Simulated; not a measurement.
# Band structures of MgBr₂ and CaBr₂

MgBr₂ and CaBr₂ in single layers of one structure, both computed with PBEsol. They differ in one element alone, Mg and Ca, which stand in one column of the periodic table. Each panel has its zero at its own valence-band top.

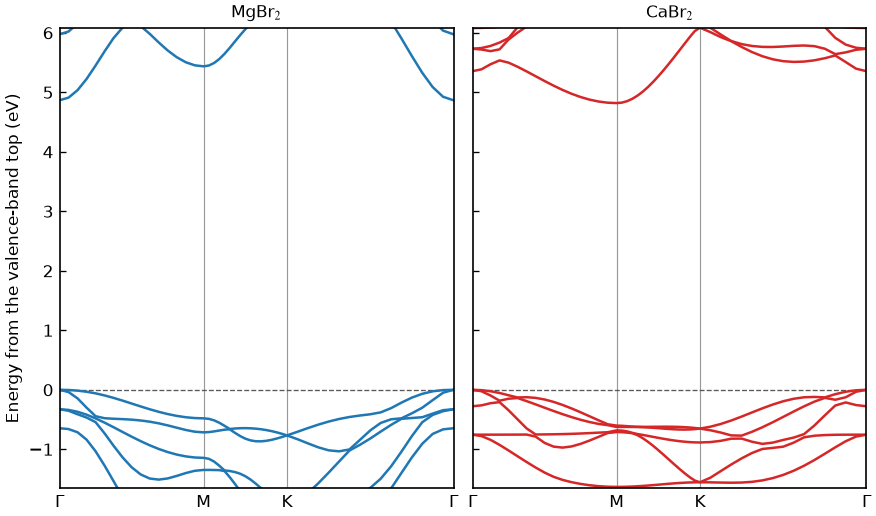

| compound | a (Å) | gap on the path (eV) | kind | valence top | conduction bottom |
| --- | --- | --- | --- | --- | --- |
| MgBr₂ | 3.77 | 4.87 | direct | Γ | Γ |
| CaBr₂ | 4.14 | 4.82 | indirect | Γ | M |

From MgBr₂ to CaBr₂ the gap falls, from 4.87 to 4.82 eV. MgBr₂ is direct and CaBr₂ is indirect. Spin–orbit coupling is left out, which matters most for the heaviest of them.

Measured cost of the runs behind these results (SCF, bands and DOS, PBEsol-D3(BJ), 3 atoms, k-mesh 12×12×1, cutoff 420 eV), on shared hosts:

| formula | hardware | wall time |
| --- | --- | --- |
| MgBr2 | 4 threads of Arm Neoverse N1 | 27 s |
| CaBr2 | 4 threads of Intel Xeon Platinum 8259CL at 2.50GHz (Skylake/Cascade Lake) | 12 s |
